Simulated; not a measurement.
**Nudged elastic band, with input and output: Si2NH3**

- system: Si2NH3
- method: UKS B3LYP-D4/def2-SVP

One setting was made poor on purpose. It belongs to a series of runs on one base structure; here: band between the two ends. Figures and captions count atoms from 1; the log counts them from 0 in places.

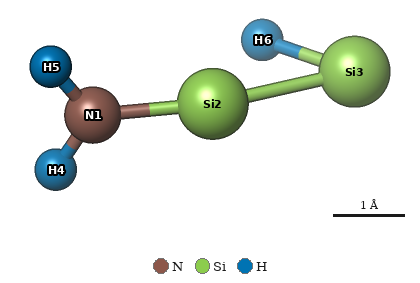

**Figure 1.** The starting structure (ball-and-stick view, seen at a tilt; atoms are numbered from 1 in the order of the input). Bond lengths as drawn: H–N 1.02 Å, H–Si 1.63 Å, N–Si 1.70 Å and Si–Si 2.12 Å.

## The input
```yaml
crystal:
  periodic: [false, false, false]
  atoms:
    - { symbol: "N", position_ang: [-0.962924, 0.242727, -0.690851] }
    - { symbol: Si, position_ang: [0.46443, 0.393984, 0.228347] }
    - { symbol: Si, position_ang: [2.196904, 0.107436, 1.422739] }
    - { symbol: H, position_ang: [-1.895812, 0.331565, -0.297952] }
    - { symbol: H, position_ang: [-0.970347, 0.018739, -1.682002] }
    - { symbol: H, position_ang: [1.16775, -1.094451, 1.019718] }
magnetization:
  spin_polarized: true
basis:
  gaussian: { orbitals: def2-SVP }
hamiltonian:
  xc: b3lyp
  dispersion: d4
neb:
  order_check: false
  images: 5
  f_tol: 0.05
  max_iterations: 60
  spring: 50.0
  final_atoms:
    - { symbol: "N", position_ang: [-1.48913374, 0.33990273, -0.28015868] }
    - { symbol: Si, position_ang: [0.06093102, 0.12420123, -0.73123705] }
    - { symbol: Si, position_ang: [1.75193671, 0.12940396, 0.93666588] }
    - { symbol: H, position_ang: [-1.75304849, 0.1663562, 0.69264423] }
    - { symbol: H, position_ang: [0.33136886, 0.34510773, -2.18257385] }
    - { symbol: H, position_ang: [1.09794664, -1.10497185, 1.56465847] }
  initial_path:
    images:
      - { positions_ang: [[-0.962924, 0.242727, -0.690851], [0.46443, 0.393984, 0.228347], [2.196904, 0.107436, 1.422739], [-1.895812, 0.331565, -0.297952], [-0.970347, 0.018739, -1.682002], [1.16775, -1.094451, 1.019718]] }
      - { positions_ang: [[-1.07495247, 0.30913379, -0.63095364], [0.38176563, 0.14175184, -0.14287487], [1.93770609, -0.07768919, 1.25902161], [-1.91674705, 0.23879213, -0.15006054], [-0.79832208, 0.27706603, -1.77718467], [1.47055088, -0.8890546, 1.4420511]] }
      - { positions_ang: [[-1.18698093, 0.37554058, -0.57105627], [0.29910126, -0.11048032, -0.51409673], [1.67850818, -0.26281437, 1.09530423], [-1.9376821, 0.14601927, -0.00216908], [-0.62629716, 0.53539305, -1.87236733], [1.77335175, -0.68365821, 1.86438419]] }
      - { positions_ang: [[-1.2990094, 0.44194737, -0.51115891], [0.21643689, -0.36271248, -0.8853186], [1.41931027, -0.44793956, 0.93158684], [-1.95861714, 0.0532464, 0.14572237], [-0.45427225, 0.79372008, -1.96755], [2.07615263, -0.47826181, 2.28671729]] }
      - { positions_ang: [[-1.36238418, 0.40793249, -0.43415884], [0.1646016, -0.20040791, -0.83395808], [1.53018575, -0.25549172, 0.93327986], [-1.89009426, 0.09094967, 0.32802966], [-0.19239188, 0.64418263, -2.03922462], [1.75008397, -0.68716516, 2.04603102]] }
      - { positions_ang: [[-1.42575896, 0.37391761, -0.35715876], [0.11276631, -0.03810334, -0.78259757], [1.64106123, -0.06304388, 0.93497287], [-1.82157138, 0.12865294, 0.51033695], [0.06948849, 0.49464518, -2.11089924], [1.42401531, -0.8960685, 1.80534475]] }
      - { positions_ang: [[-1.48913374, 0.33990273, -0.28015868], [0.06093102, 0.12420123, -0.73123705], [1.75193671, 0.12940396, 0.93666588], [-1.75304849, 0.1663562, 0.69264423], [0.33136886, 0.34510773, -2.18257385], [1.09794664, -1.10497185, 1.56465847]] }
```

Run on 2 threads of Arm Neoverse V1, 24 GiB of memory available, shared host.

Command:
```bash
dft run input.yaml --threads 2 --pin off --max-ram 3072MiB --backend cpu --events-out ev --progress --plain --runs-dir out
```

## Output
```
Engine: dft, aarch64-unknown-linux-gnu
Functional definition: B3LYP
  parameter a0 = 0.2
  parameter ax = 0.72
  parameter ac = 0.81
  exchange = (1 - a0 - ax)*slater_x + ax*b88_x + a0*exact_x
  correlation = (1 - ac)*vwn_rpa_c + ac*lyp_c
667 factors; integrals over basis functions are off by at most 5.0e-4 eV
mean field evaluation 1: about -17281.1936 eV, gradient 3.7e1 eV
mean field evaluation 2: about -17267.5842 eV, gradient 6.2e1 eV
mean field evaluation 4: about -17286.3773 eV, gradient 7.5e0 eV
mean field evaluation 8: about -17286.8782 eV, gradient 2.8e-1 eV
mean field evaluation 16: about -17286.8789 eV, gradient 5.8e-5 eV
mean field -17286.87889637 eV, -635.2810819743 hartree, gradient 5.8e-5 eV, S^2 0.000000; 1 other end points of the search recorded, 0 dependent functions left out
the calculation of the forces begins
reference -17286.87912234 eV, -635.2810902783 hartree; 19, 19 occupied and 46, 46 virtual orbitals, 667 factors
667 factors; integrals over basis functions are off by at most 1.0e-3 eV
mean field evaluation 32: about -17285.9095 eV, gradient 1.4e-3 eV
mean field -17285.90952969 eV, -635.2454584059 hartree, gradient 5.2e-6 eV, S^2 0.000000; 2 other end points of the search recorded, 0 dependent functions left out
[... from here on the field's lines of each further geometry are left out, up to the last ...]
NEB iter   1: max|band force component| = 3.815e1 eV/Å  barrier→ = 13.9540 eV  barrier← = 12.9994 eV  Δτ_max = 0.1948 Å  (1038 SCF iters)
NEB iter   2: max|band force component| = 1.187e1 eV/Å  barrier→ = 5.9401 eV  barrier← = 4.9855 eV  Δτ_max = 0.2000 Å  (276 SCF iters)
NEB iter   3: max|band force component| = 9.403e0 eV/Å  barrier→ = 4.2881 eV  barrier← = 3.3335 eV  Δτ_max = 0.2000 Å  (252 SCF iters)
NEB iter   4: max|band force component| = 7.215e0 eV/Å  barrier→ = 2.9271 eV  barrier← = 1.9726 eV  Δτ_max = 0.2000 Å  (304 SCF iters)
NEB iter   5: max|band force component| = 4.890e0 eV/Å  barrier→ = 2.9109 eV  barrier← = 1.9563 eV  Δτ_max = 0.2000 Å  (243 SCF iters)
NEB iter   6: max|band force component| = 1.948e0 eV/Å  barrier→ = 2.5170 eV  barrier← = 1.5625 eV  Δτ_max = 0.2000 Å  (302 SCF iters)
NEB iter   7: max|band force component| = 1.220e0 eV/Å  barrier→ = 2.2771 eV  barrier← = 1.3225 eV  Δτ_max = 0.2000 Å  (251 SCF iters)
NEB iter   8: max|band force component| = 6.987e-1 eV/Å  barrier→ = 2.1849 eV  barrier← = 1.2303 eV  Δτ_max = 0.2000 Å  (317 SCF iters)
NEB iter   9: max|band force component| = 8.102e-1 eV/Å  barrier→ = 2.1421 eV  barrier← = 1.1876 eV  CI = image 4  Δτ_max = 0.2000 Å  (228 SCF iters)
NEB iter  10: max|band force component| = 1.417e0 eV/Å  barrier→ = 2.5364 eV  barrier← = 1.5818 eV  CI = image 4  Δτ_max = 0.1016 Å  (300 SCF iters)
NEB iter  11: max|band force component| = 1.456e0 eV/Å  barrier→ = 2.6948 eV  barrier← = 1.7402 eV  CI = image 4  Δτ_max = 0.1027 Å  (305 SCF iters)
NEB iter  12: max|band force component| = 1.583e0 eV/Å  barrier→ = 2.7736 eV  barrier← = 1.8191 eV  CI = image 4  Δτ_max = 0.2000 Å  (253 SCF iters)
NEB iter  13: max|band force component| = 1.808e0 eV/Å  barrier→ = 2.8373 eV  barrier← = 1.8827 eV  CI = image 4  Δτ_max = 0.2000 Å  (208 SCF iters)
NEB iter  14: max|band force component| = 1.916e0 eV/Å  barrier→ = 2.9103 eV  barrier← = 1.9557 eV  CI = image 4  Δτ_max = 0.1995 Å  (187 SCF iters)
NEB iter  15: max|band force component| = 1.716e0 eV/Å  barrier→ = 2.8612 eV  barrier← = 1.9067 eV  CI = image 4  Δτ_max = 0.2000 Å  (191 SCF iters)
NEB iter  16: max|band force component| = 1.287e0 eV/Å  barrier→ = 2.8681 eV  barrier← = 1.9136 eV  CI = image 4  Δτ_max = 0.1970 Å  (194 SCF iters)
NEB iter  17: max|band force component| = 1.362e0 eV/Å  barrier→ = 2.9692 eV  barrier← = 2.0146 eV  CI = image 4  Δτ_max = 0.1966 Å  (192 SCF iters)
NEB iter  18: max|band force component| = 1.637e0 eV/Å  barrier→ = 3.2777 eV  barrier← = 2.3231 eV  CI = image 4  Δτ_max = 0.1479 Å  (200 SCF iters)
NEB iter  19: max|band force component| = 4.239e0 eV/Å  barrier→ = 2.7570 eV  barrier← = 1.8024 eV  CI = image 4  Δτ_max = 0.0779 Å  (309 SCF iters)
NEB iter  20: max|band force component| = 3.840e0 eV/Å  barrier→ = 2.3472 eV  barrier← = 1.3926 eV  CI = image 4  Δτ_max = 0.1522 Å  (200 SCF iters)
NEB iter  21: max|band force component| = 2.674e1 eV/Å  barrier→ = 1.7456 eV  barrier← = 0.7910 eV  CI = image 5  Δτ_max = 0.1978 Å  (187 SCF iters)
NEB iter  22: max|band force component| = 3.771e0 eV/Å  barrier→ = 2.8419 eV  barrier← = 1.8873 eV  CI = image 4  Δτ_max = 0.1958 Å  (272 SCF iters)
NEB iter  23: max|band force component| = 1.161e0 eV/Å  barrier→ = 3.1241 eV  barrier← = 2.1695 eV  CI = image 4  Δτ_max = 0.0911 Å  (222 SCF iters)
NEB iter  24: max|band force component| = 5.799e-1 eV/Å  barrier→ = 2.9817 eV  barrier← = 2.0272 eV  CI = image 4  Δτ_max = 0.0939 Å  (198 SCF iters)
NEB iter  25: max|band force component| = 3.382e-1 eV/Å  barrier→ = 2.9298 eV  barrier← = 1.9752 eV  CI = image 4  Δτ_max = 0.1943 Å  (211 SCF iters)
NEB iter  26: max|band force component| = 8.525e-1 eV/Å  barrier→ = 2.9153 eV  barrier← = 1.9607 eV  CI = image 4  Δτ_max = 0.0990 Å  (218 SCF iters)
NEB iter  27: max|band force component| = 1.942e-1 eV/Å  barrier→ = 2.9099 eV  barrier← = 1.9554 eV  CI = image 4  Δτ_max = 0.1006 Å  (301 SCF iters)
NEB iter  28: max|band force component| = 2.807e-1 eV/Å  barrier→ = 2.9063 eV  barrier← = 1.9517 eV  CI = image 4  Δτ_max = 0.0501 Å  (266 SCF iters)
NEB iter  29: max|band force component| = 2.564e-1 eV/Å  barrier→ = 2.9040 eV  barrier← = 1.9495 eV  CI = image 4  Δτ_max = 0.0499 Å  (315 SCF iters)
NEB iter  30: max|band force component| = 4.381e-1 eV/Å  barrier→ = 2.9031 eV  barrier← = 1.9485 eV  CI = image 4  Δτ_max = 0.0501 Å  (256 SCF iters)
NEB iter  31: max|band force component| = 6.432e-1 eV/Å  barrier→ = 2.9026 eV  barrier← = 1.9481 eV  CI = image 4  Δτ_max = 0.0993 Å  (209 SCF iters)
NEB iter  32: max|band force component| = 6.264e-1 eV/Å  barrier→ = 2.9025 eV  barrier← = 1.9479 eV  CI = image 4  Δτ_max = 0.2000 Å  (212 SCF iters)
NEB iter  33: max|band force component| = 3.500e-1 eV/Å  barrier→ = 2.9023 eV  barrier← = 1.9477 eV  CI = image 4  Δτ_max = 0.2000 Å  (282 SCF iters)
NEB iter  34: max|band force component| = 5.711e-1 eV/Å  barrier→ = 2.9022 eV  barrier← = 1.9476 eV  CI = image 4  Δτ_max = 0.0426 Å  (202 SCF iters)
NEB iter  35: max|band force component| = 2.818e-1 eV/Å  barrier→ = 2.9021 eV  barrier← = 1.9475 eV  CI = image 4  Δτ_max = 0.0542 Å  (200 SCF iters)
NEB iter  36: max|band force component| = 1.431e-1 eV/Å  barrier→ = 2.9021 eV  barrier← = 1.9475 eV  CI = image 4  Δτ_max = 0.0417 Å  (186 SCF iters)
NEB iter  37: max|band force component| = 8.314e-2 eV/Å  barrier→ = 2.9021 eV  barrier← = 1.9475 eV  CI = image 4  Δτ_max = 0.0369 Å  (309 SCF iters)
NEB iter  38: max|band force component| = 8.078e-2 eV/Å  barrier→ = 2.9021 eV  barrier← = 1.9475 eV  CI = image 4  Δτ_max = 0.0460 Å  (243 SCF iters)
NEB iter  39: max|band force component| = 3.583e-1 eV/Å  barrier→ = 2.9020 eV  barrier← = 1.9475 eV  CI = image 4  Δτ_max = 0.0161 Å  (184 SCF iters)
the calculation of the forces begins
reference -17285.80822238 eV, -635.2417354309 hartree; 19, 19 occupied and 46, 46 virtual orbitals, 668 factors
667 factors; integrals over basis functions are off by at most 9.0e-4 eV
mean field evaluation 2336: about -17283.8439 eV, gradient 3.9e-2 eV
mean field evaluation 2368: about -17283.9744 eV, gradient 5.2e-4 eV
mean field -17283.97442663 eV, -635.1743446801 hartree, gradient 3.0e-5 eV, S^2 0.640249; 6 other end points of the search recorded, 0 dependent functions left out
the calculation of the forces begins
reference -17283.97466116 eV, -635.1743532987 hartree; 19, 19 occupied and 46, 46 virtual orbitals, 667 factors
NEB iter  40: max|band force component| = 4.056e-2 eV/Å  barrier→ = 2.9020 eV  barrier← = 1.9474 eV  CI = image 4  Δτ_max = 0.0000 Å  (484 SCF iters)
```

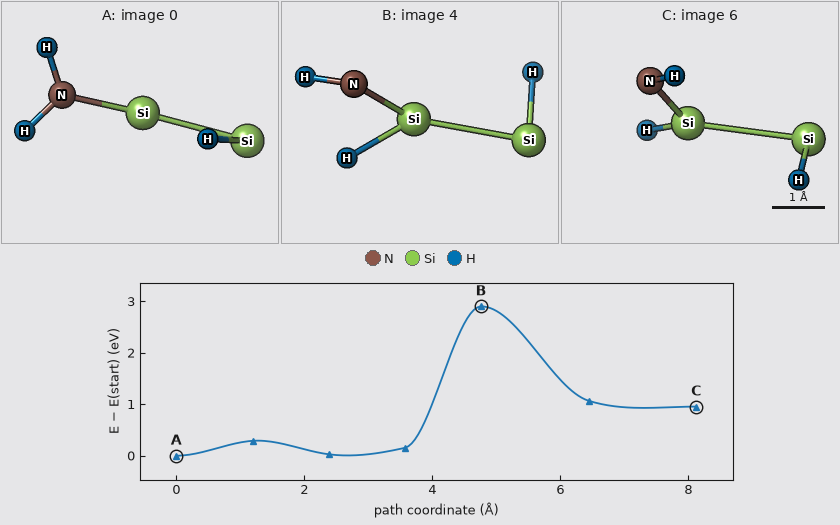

**Figure 2.** Images of the last band (counted from 0; ball-and-stick, seen at a tilt) above the energy along the path; the line is a cubic interpolation that uses the forces. The highest image is number 4, 2.902 eV above the start and 1.947 eV above the end (the climbing image); the end lies 0.955 eV above the start. The path is 8.12 Å long. The band converged in 40 iterations.

```
Total energy: -17284.19475288 eV, -635.1824415204 hartree
Atom 0 at    -1.340084    -0.330638    -0.574733 Å, force    -0.004627     0.001804    -0.003484 eV/Å
Atom 1 at     0.161604     0.276720    -0.013270 Å, force     0.001977     0.003533     0.004968 eV/Å
Atom 2 at     2.206306    -0.534561     0.576420 Å, force     0.000589    -0.000647     0.000009 eV/Å
Atom 3 at    -2.125441     0.328392    -0.629929 Å, force     0.005217    -0.001797     0.000444 eV/Å
Atom 4 at    -0.547743     0.732578    -1.366677 Å, force    -0.003218    -0.002418    -0.001296 eV/Å
Atom 5 at     1.645359    -0.472490     2.008187 Å, force     0.000061    -0.000476    -0.000640 eV/Å
Dipole moment:    -0.333059     0.238568    -0.017717 e Å
this run last wrote the band of iteration 40 to [file]
```

## The last band as extended XYZ (Å, eV, eV/Å)
```
6
Properties=species:S:1:pos:R:3:forces:R:3 image=0 energy=-17287.09655
N    -0.9629    0.2427   -0.6909   -0.0023  -0.0017  -0.0022
Si    0.4644    0.3940    0.2283    0.0138  -0.0049   0.0080
Si    2.1969    0.1074    1.4227   -0.0040   0.0096  -0.0032
H    -1.8958    0.3316   -0.2980    0.0021  -0.0001   0.0000
H    -0.9703    0.0187   -1.6820   -0.0010   0.0012   0.0021
H     1.1678   -1.0945    1.0197   -0.0086  -0.0042  -0.0047
6
Properties=species:S:1:pos:R:3:forces:R:3 image=1 energy=-17286.80762
N    -0.8827    0.0815   -0.7624   -0.0022   0.0106  -0.0032
Si    0.6656    0.2227   -0.0170   -0.0087   0.0173   0.0208
Si    2.3341   -0.0302    1.2734   -0.0037   0.0204   0.0105
H    -1.7109   -0.2030   -0.2475   -0.0108   0.0387   0.0206
H    -1.1130    0.6386   -1.5800    0.0092  -0.0399  -0.0194
H     0.7069   -0.7096    1.3335    0.0162  -0.0471  -0.0292
6
Properties=species:S:1:pos:R:3:forces:R:3 image=2 energy=-17287.06943
N    -0.9189    0.1442   -0.7474   -0.0076  -0.0255  -0.0120
Si    0.6759    0.0064   -0.1583   -0.0190  -0.0543   0.0032
Si    2.3583   -0.3497    1.0895   -0.0001  -0.0372  -0.0425
H    -1.5807   -0.6261   -0.7528    0.0105  -0.0376  -0.1041
H    -1.3367    1.0248   -1.0292   -0.0281   0.0598   0.0475
H     0.8022   -0.1996    1.5982    0.0444   0.0948   0.1079
6
Properties=species:S:1:pos:R:3:forces:R:3 image=3 energy=-17286.94350
N    -1.0909    0.2014   -0.7924    0.0033   0.2695  -0.0114
Si    0.2490   -0.3123    0.1127    0.0517  -0.2654   0.0007
Si    2.3103   -0.4853    0.7091    0.0474  -0.1410   0.0146
H    -1.9887   -0.2656   -0.8806    0.0582  -0.1532  -0.0443
H    -1.0916    1.1251   -1.2153   -0.1617   0.1193   0.0056
H     1.6118   -0.2633    2.0666    0.0013   0.1707   0.0349
6
Properties=species:S:1:pos:R:3:forces:R:3 image=4 energy=-17284.19452
N    -1.3401   -0.3306   -0.5747   -0.0046   0.0018  -0.0035
Si    0.1616    0.2767   -0.0133    0.0020   0.0035   0.0050
Si    2.2063   -0.5346    0.5764    0.0006  -0.0006   0.0000
H    -2.1254    0.3284   -0.6299    0.0052  -0.0018   0.0004
H    -0.5477    0.7326   -1.3667   -0.0032  -0.0024  -0.0013
H     1.6454   -0.4725    2.0082    0.0001  -0.0005  -0.0006
6
Properties=species:S:1:pos:R:3:forces:R:3 image=5 energy=-17286.02887
N    -1.6161    0.1579   -0.4500   -0.0785   0.1661  -0.0064
Si   -0.0025    0.2197   -0.5401   -0.0759  -0.0088  -0.2010
Si    1.9058   -0.7857    0.5668   -0.0996  -0.0222   0.0161
H    -2.1785   -0.1391    0.3354   -0.0407  -0.2665   0.3725
H     0.3384    0.7919   -1.8642    0.3710   0.0879  -0.1790
H     1.5529   -0.2447    1.9522   -0.0762   0.0436  -0.0022
6
Properties=species:S:1:pos:R:3:forces:R:3 image=6 energy=-17286.14197
N    -1.4891    0.3399   -0.2802   -0.0057  -0.0046   0.0148
Si    0.0609    0.1242   -0.7312    0.0037   0.0038  -0.0047
Si    1.7519    0.1294    0.9367   -0.0036  -0.0035   0.0007
H    -1.7530    0.1664    0.6926    0.0052   0.0037  -0.0150
H     0.3314    0.3451   -2.1826   -0.0024  -0.0002   0.0014
H     1.0979   -1.1050    1.5647    0.0028   0.0008   0.0027
```

## Key numbers

| quantity | value |
| --- | --- |
| outcome | converged |
| highest image above the start | 2.902 eV |
| highest image above the end | 1.947 eV |
| wall time | 6.4 min (CPU time 12 min) |
| peak memory | 0.17 GiB |

## Notes

A deliberately poor setting: spring. ⟨S²⟩ is 0.64 against 0.00 for a pure state: the solution is spin-contaminated. Whether the highest image is a saddle point, and of what order, was not checked.
